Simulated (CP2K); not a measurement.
**Two attempts at C4H5Cl (1-chloro-2-butyne)**

Wanted: energy and forces of C4H5Cl (1-chloro-2-butyne), PM3.

The calculation is run with CP2K 2026.2.

3 further runs of the same task are left out: 1 that didn't finish, 2 set aside as unsound or not needed.

### Step 1. The system as given

C4H5Cl: 10 atoms, total charge 0, spin state singlet. SMILES: `CC#CCCl`. The coordinates come from a GFN2-xTB relaxation.

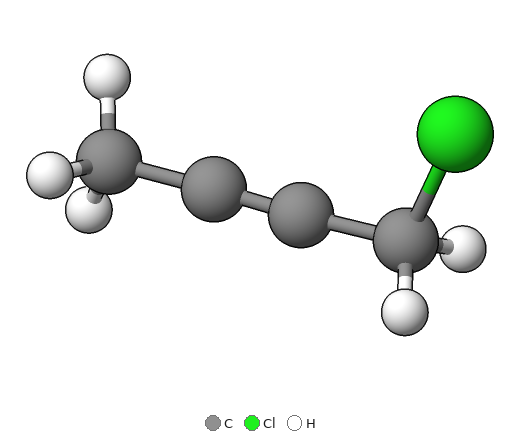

The structure, seen from a chosen angle (carbon grey, chlorine green, hydrogen white).

### Step 2. The input as first written

Input file molecule.pdb:

```
HETATM    1 C    MOL A   1      -1.300  -1.608   0.125  1.00  0.00           C
HETATM    2 C    MOL A   1      -0.362  -0.513   0.063  1.00  0.00           C
HETATM    3 C    MOL A   1       0.444   0.376   0.032  1.00  0.00           C
HETATM    4 C    MOL A   1       1.361   1.482  -0.048  1.00  0.00           C
HETATM    5 Cl   MOL A   1       0.599   2.867  -0.924  1.00  0.00          CL
HETATM    6 H    MOL A   1      -2.037  -1.425   0.906  1.00  0.00           H
HETATM    7 H    MOL A   1      -0.775  -2.538   0.342  1.00  0.00           H
HETATM    8 H    MOL A   1      -1.814  -1.707  -0.831  1.00  0.00           H
HETATM    9 H    MOL A   1       2.257   1.215  -0.609  1.00  0.00           H
HETATM   10 H    MOL A   1       1.626   1.851   0.944  1.00  0.00           H
END
```

Input file mol.inp:

```
&GLOBAL
    PROJECT mol
    RUNTYPE ENERGY_FORCE
    PRINT_LEVEL MEDIUM
&END GLOBAL

&FORCE_EVAL
    METHOD QS
    &DFT
        CHARGE 0
        MULTIPLICITY 1
        &QS
            METHOD PM3
            EPS_DEFAULT 1.0E-10
            &SE
                &COULOMB
                    CUTOFF [angstrom] 50
                    RC_RANGE [angstrom] 0
                &END COULOMB
                &EXCHANGE
                    CUTOFF [angstrom] 50
                    RC_RANGE [angstrom] 0
                &END EXCHANGE
            &END SE
        &END QS
        &POISSON
            PERIODIC NONE
            POISSON_SOLVER ANALYTIC
        &END POISSON
        # self-consistent field
        &SCF
            SCF_GUESS ATOMIC
            EPS_SCF 1.0E-07
            MAX_SCF 30
            &OT ON
                MINIMIZER CG
                PRECONDITIONER FULL_ALL
            &END OT
            &OUTER_SCF
                EPS_SCF 1.0E-07
                MAX_SCF 5
            &END OUTER_SCF
        &END SCF
        # extra output
        &PRINT
            &MOMENTS
                PERIODIC F
                REFERENCE COM
                MAX_MOMENT 1
            &END MOMENTS
            &MO_CUBES
                NLUMO 1
                NHOMO -1
                WRITE_CUBE F
            &END MO_CUBES
            &HIRSHFELD OFF
            &END HIRSHFELD
        &END PRINT
    &END DFT
    # structure
    &SUBSYS
        &CELL
            ABC [angstrom] 12.3 13.4 9.9
            PERIODIC NONE
        &END CELL
        &TOPOLOGY
            COORD_FILE_NAME molecule.pdb
            COORD_FILE_FORMAT PDB
            CONN_FILE_FORMAT OFF
            &CENTER_COORDINATES
            &END CENTER_COORDINATES
        &END TOPOLOGY
    &END SUBSYS
    &PRINT
        &FORCES ON
        &END FORCES
    &END PRINT
&END FORCE_EVAL
```

Launch:

```console
$ OMP_NUM_THREADS=1 cp2k.psmp -i mol.inp > mol.out 2>&1
```

Log:

```text
Possible matches for unknown keyword

 RUNTYPE

   keyword RUN_TYPE in section %__ROOT__%GLOBAL score:  109
   enum RTP in section %__ROOT__%GLOBAL for keyword RUN_TYPE score:  106
   enum AUTO in section %__ROOT__%GLOBAL for keyword ELPA_KERNEL score:  105
   enum NONE in section %__ROOT__%GLOBAL for keyword RUN_TYPE score:  105
   enum PINT in section %__ROOT__%GLOBAL for keyword RUN_TYPE score:  105

 *******************************************************************************
 *   ___                                                                       *
 *  /   \                                                                      *
 * [ABORT]                                                                     *
 *  \___/           found an unknown keyword RUNTYPE in section GLOBAL         *
 *    |                                                                        *
 *  O/|                                                                        *
 * /| |                                                                        *
 * / \                                               input/input_parsing.F:253 *
 *******************************************************************************

 ===== Routine Calling Stack =====

            3 section_vals_parse
            2 section_vals_parse
            1 read_input

Program received signal SIGABRT: Process abort signal.

Backtrace for this error:
#0  0x4dbf41eef957 in ???
#1  0x4dbf627a4cac in __pthread_kill_implementation
#2  0x4dbf6274bfb7 in raise
#3  0x4dbf62735d37 in abort
#4  0x4dbf425c2d83 in ???
#5  0x4dbf425c4297 in ???
#6  0x4dbf427342b7 in ???
#7  0x4dbf427338f7 in ???
#8  0x4dbf42009807 in ???
#9  0x4dbf42874e8b in ???
#10  0x4dbf42879d0b in ???
#11  0x4dbf41f90db3 in ???
#12  0x4dbf41f8ef13 in ???
#13  0x4dbf62736573 in __libc_start_call_main
#14  0x4dbf62736657 in __libc_start_main_impl
#15  0x4dbf41f8f06f in ???
#16  0xffffffffffffffff in ???
```

Wall time 0.32 s (1 thread of Arm Neoverse V1, shared host).

### Step 3. Diagnosis

The program refused the input.

The log says `Possible matches for unknown keyword`. What is wrong: the input text is malformed or holds a word that the program doesn't know.

### Step 4. Second attempt

molecule.pdb is that of step 2.

Input file molecule.inp:

```
&GLOBAL
  PROJECT molecule
  RUN_TYPE ENERGY_FORCE
  PRINT_LEVEL MEDIUM
&END GLOBAL

&FORCE_EVAL
  METHOD Quickstep
  &DFT
    CHARGE 0
    MULTIPLICITY 1
    &QS
      METHOD PM3
      EPS_DEFAULT 1.0E-10
      &SE
        &COULOMB
          CUTOFF [angstrom] 50
          RC_RANGE [angstrom] 0
        &END COULOMB
        &EXCHANGE
          CUTOFF [angstrom] 50
          RC_RANGE [angstrom] 0
        &END EXCHANGE
      &END SE
    &END QS
    &POISSON
      PERIODIC NONE
      POISSON_SOLVER ANALYTIC
    &END POISSON
    &SCF
      SCF_GUESS ATOMIC
      EPS_SCF 1.0E-07
      MAX_SCF 30
      &OT ON
        MINIMIZER CG
        PRECONDITIONER FULL_ALL
        ENERGY_GAP 0.5
      &END OT
      &OUTER_SCF
        EPS_SCF 1.0E-07
        MAX_SCF 5
      &END OUTER_SCF
    &END SCF
    &PRINT
      &MOMENTS
        PERIODIC F
        REFERENCE COM
        MAX_MOMENT 1
      &END MOMENTS
      &MO_CUBES
        NLUMO 1
        NHOMO -1
        WRITE_CUBE F
      &END MO_CUBES
      &HIRSHFELD OFF
      &END HIRSHFELD
    &END PRINT
  &END DFT
  &SUBSYS
    &CELL
      ABC [angstrom] 12.3 13.4 9.9
      PERIODIC NONE
    &END CELL
    &TOPOLOGY
      COORD_FILE_NAME molecule.pdb
      COORD_FILE_FORMAT PDB
      CONN_FILE_FORMAT OFF
      &CENTER_COORDINATES
      &END CENTER_COORDINATES
    &END TOPOLOGY
  &END SUBSYS
  &PRINT
    &FORCES ON
    &END FORCES
  &END PRINT
&END FORCE_EVAL
```

Launch:

```console
$ OMP_NUM_THREADS=1 cp2k.psmp -i molecule.inp -o molecule.out
```

Log:

```text
CP2K| version string:                                       CP2K version 2026.2
[...]
 GLOBAL| Method name                                                        CP2K
[...]
 GLOBAL| Run type                                                   ENERGY_FORCE
[...]
                             - Atoms:                                         10
[...]
                             - Spherical basis functions:                     25
[...]
 Number of electrons:                                                         28
[...]
     1 OT CG       0.15E+00    0.0     0.22679852       -25.6101368065 -2.56E+01
[...]
     9 OT CG       0.38E+00    0.0     0.00000003       -31.8416770197 -8.38E-13
  *** SCF run converged in     9 steps ***
  Core-core repulsion energy [eV]:                           1772.83966414902875
  Core Hamiltonian energy [eV]:                             -1291.72892459131072
  Two-electron integral energy [eV]:                        -2695.13367115589654
  Electronic energy [eV]:                                   -2639.29576016925876
  Total energy [eV]:                                         -866.45609602023023
  Atomic reference energy [eV]:                               867.67709292801328
  Heat of formation [kcal/mol]:                                28.15685982539500
[...]
 SE_DIPOLE| Moment [Debye]         -0.20732761       1.56378103      -0.71200248
 SE_DIPOLE| Derivative [a.u.]       0.00000000       0.00000000       0.00000000
 *** WARNING in qs_scf_post_se.F:140 :: Printing of MO cube files not ***
 *** implemented for Semi-Empirical method.                           ***
 ENERGY| Total FORCE_EVAL ( QS ) energy [hartree]            -31.841677019725203
 FORCES| Atomic forces [hartree/bohr]
 FORCES|   Atom     x               y               z               |f|
 FORCES|      1  1.05163108E-02  1.37105616E-02 -1.85017105E-03   1.73780156E-02
 FORCES|      2  7.64765772E-03  2.54132924E-03  2.44334036E-03   8.42110059E-03
 FORCES|      3 -8.55850625E-03 -2.32459470E-04 -3.82270983E-03   9.37630936E-03
 FORCES|      4 -1.48395869E-02 -2.84277659E-03 -4.22772696E-03   1.56897544E-02
 FORCES|      5 -1.11655797E-03 -4.20035073E-03  1.23130447E-03   4.51727336E-03
 FORCES|      6 -4.00037782E-03  2.00422329E-04  3.79968301E-03   5.52094039E-03
 FORCES|      7  1.97797682E-03 -4.70123125E-03  1.11475373E-03   5.22078955E-03
 FORCES|      8 -3.00813141E-03 -1.23020976E-03 -4.20151041E-03   5.31177563E-03
 FORCES|      9  7.78108141E-03 -3.59710320E-03 -2.07721297E-03   8.82038509E-03
 FORCES|     10  3.60013362E-03  3.51817813E-04  7.59024965E-03   8.40812866E-03
 FORCES| Sum     7.63278329E-17  2.22044605E-16 -5.55111512E-17
 FORCES| Total atomic force                                       2.41270041E-16
[...]
```

Wall time 0.66 s (1 thread of Arm Neoverse V1, shared host).

### Step 5. Outcome

At PM3:

| quantity | value |
| --- | --- |
| total energy | -31.84168 Eh |
| dipole moment | 1.73 D |
| heat of formation at this unrelaxed shape | 28.2 kcal/mol |
| largest force on an atom | 0.894 eV/Å |

**Reading.** The largest force is 0.89 eV/Å: the shape isn't a stationary point for this species at this level.
